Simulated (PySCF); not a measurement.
**NMR shielding calculation, with input and output: C₄H₅BCl₂**

System: C₄H₅BCl₂, SMILES CCC#CB(Cl)Cl.
Method: GIAO KT2/pcSseg-1 NMR shielding, non-relativistic, gas phase (PySCF 2.14.0).

The geometry comes from this level: PBE0-D3(BJ)/def2-SVP. Figures and captions count atoms from 1; the log counts them from 0 in places.

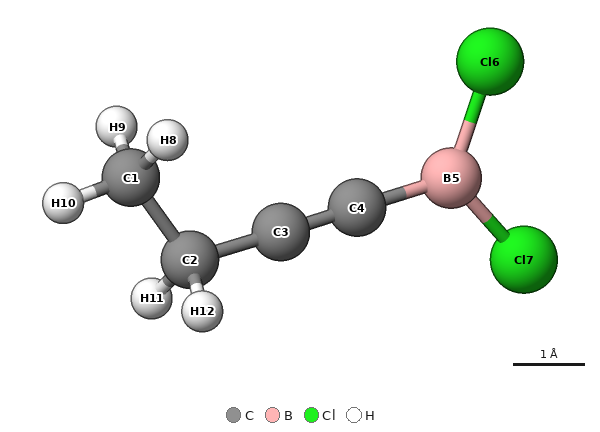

The input geometry (ball-and-stick view, seen at a tilt; atoms are numbered from 1 in the order of the input). Bond lengths as drawn: B–C 1.50 Å, B–Cl 1.75 Å, C–C 1.22 to 1.53 Å and C–H 1.10 Å.

**Summary**

```json
{"quantity": "outcome", "value": "converged"}
{"quantity": "total energy", "value": "−1110.753502 hartree"}
{"quantity": "HOMO", "value": "−6.84 eV"}
{"quantity": "LUMO", "value": "−2.84 eV"}
{"quantity": "dipole moment", "value": "3.38 D"}
{"quantity": "isotropic shielding, C", "value": "63.2 to 167.8 ppm"}
{"quantity": "isotropic shielding, B", "value": "63.9 ppm"}
{"quantity": "isotropic shielding, Cl", "value": "648.6 to 649.6 ppm"}
{"quantity": "isotropic shielding, H", "value": "28.5 to 30.1 ppm"}
{"quantity": "hardware", "value": "1 CPU thread, shared host"}
{"quantity": "wall time", "value": "31 s"}
{"quantity": "peak memory", "value": "0.81 GiB"}
```

**Input**
```
{"job": {"kind": "nmr", "xc": "KT2", "basis": "pcSseg-1", "pop": false}, "charge": 0, "multiplicity": 1}
C     -2.055059     0.237508     0.168319
C     -0.990084    -0.832129     0.400968
C      0.371059    -0.358524     0.221417
C      1.508855     0.056806     0.067699
B      2.914722     0.559712    -0.118409
Cl     3.228394     2.265046    -0.372737
Cl     4.270749    -0.551631    -0.085562
H     -1.925152     1.080081     0.862686
H     -1.998068     0.633586    -0.855841
H     -3.059828    -0.182798     0.319654
H     -1.148688    -1.690869    -0.274563
H     -1.073523    -1.243484     1.422471
```

The first line tells a small driver script what to run in PySCF; the rest is the geometry in Å.

Command:
```bash
OMP_NUM_THREADS=1 python <driver script> task.json out
```

**What the program printed**
```
coarse grid: 11784 points
cycle   1  E = -1110.6674219602  dE =  6.593e-01  |g| = 5.261e-01  |ddm| = 3.787e+00
cycle   2  E = -1110.6166581584  dE =  5.076e-02  |g| = 6.744e-01  |ddm| = 1.259e+00
cycle   3  E = -1110.7330162898  dE = -1.164e-01  |g| = 1.319e-01  |ddm| = 7.421e-01
cycle   4  E = -1110.7358655479  dE = -2.849e-03  |g| = 7.782e-02  |ddm| = 1.432e-01
cycle   5  E = -1110.7375050818  dE = -1.640e-03  |g| = 1.642e-02  |ddm| = 8.007e-02
cycle   6  E = -1110.7375774414  dE = -7.236e-05  |g| = 4.815e-03  |ddm| = 3.069e-02
cycle   7  E = -1110.7375834819  dE = -6.040e-06  |g| = 1.094e-03  |ddm| = 7.460e-03
final grid: 106392 points
cycle   8  E = -1110.7534174166  dE = -1.632e-04  |g| = 2.301e-02  |ddm| = 1.114e-01
cycle   9  E = -1110.7532629640  dE =  1.545e-04  |g| = 2.923e-02  |ddm| = 5.612e-02
cycle  10  E = -1110.7534705218  dE = -2.076e-04  |g| = 1.015e-02  |ddm| = 4.872e-02
cycle  11  E = -1110.7534931089  dE = -2.259e-05  |g| = 5.583e-03  |ddm| = 1.111e-02
cycle  12  E = -1110.7535014069  dE = -8.298e-06  |g| = 6.853e-04  |ddm| = 6.741e-03
cycle  13  E = -1110.7535015395  dE = -1.326e-07  |g| = 8.890e-05  |ddm| = 9.900e-04
cycle  14  E = -1110.7535015414  dE = -1.982e-09  |g| = 1.627e-05  |ddm| = 1.252e-04
cycle  15  E = -1110.7535015415  dE = -6.389e-11  |g| = 4.999e-06  |ddm| = 2.742e-05
```

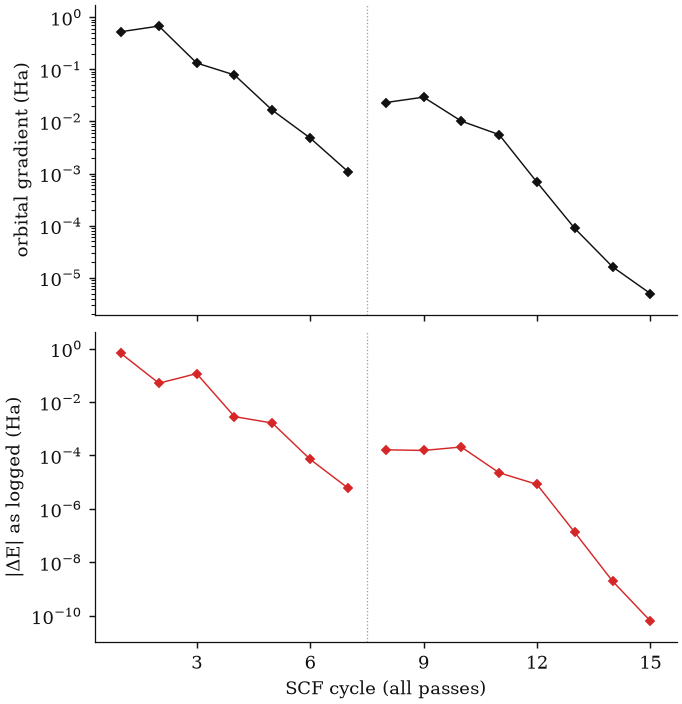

Convergence of the self-consistent field: orbital gradient and size of the energy change against the SCF cycle. The dotted line marks the change from a coarse to the final integration grid. The first 7 cycles use a coarse grid, the final grid takes over at cycle 8, and the field converges after 15 cycles in all.

```
converged SCF energy = -1110.7535015415

GIAO shielding tensors (ppm)
atom      isotropic    diamagn.    paramagn.     s11        s22        s33       span
  0 C      167.840     248.408     -80.569    155.467    163.407    184.646     29.179
  1 C      164.696     253.388     -88.692    153.475    163.130    177.484     24.008
  2 C       63.229     266.821    -203.593    -11.636      2.249    199.073    210.709
  3 C       96.503     263.264    -166.761     16.595     17.337    255.576    238.981
  4 B       63.894     196.758    -132.865     48.252     50.976     92.453     44.200
  5 Cl     648.588    1149.052    -500.464    341.568    751.698    852.498    510.930
  6 Cl     649.563    1147.797    -498.234    342.369    755.575    850.745    508.376
  7 H       29.932      29.974      -0.042     26.326     28.404     35.065      8.739
  8 H       29.944      30.275      -0.330     26.357     28.417     35.059      8.702
  9 H       30.148      27.722       2.426     25.865     27.388     37.191     11.326
 10 H       28.549      29.337      -0.788     23.263     28.105     34.280     11.017
 11 H       28.552      28.707      -0.155     23.376     28.051     34.229     10.854
```

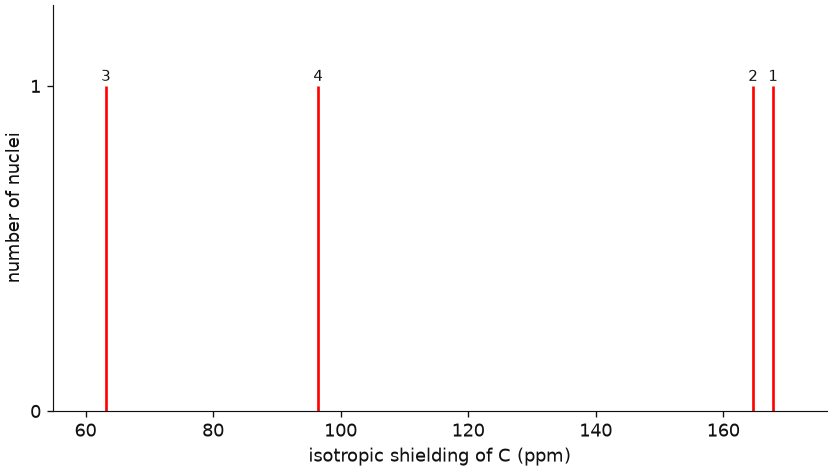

Isotropic shieldings of the carbon nuclei in this fixed geometry, labelled by atom number; shielding grows to the right, so chemical shift grows to the left. The least shielded is C3 (63.2 ppm), the most shielded C1 (167.8 ppm).

Hardware used: one thread of Arm Neoverse N1. The machine was shared with other jobs.
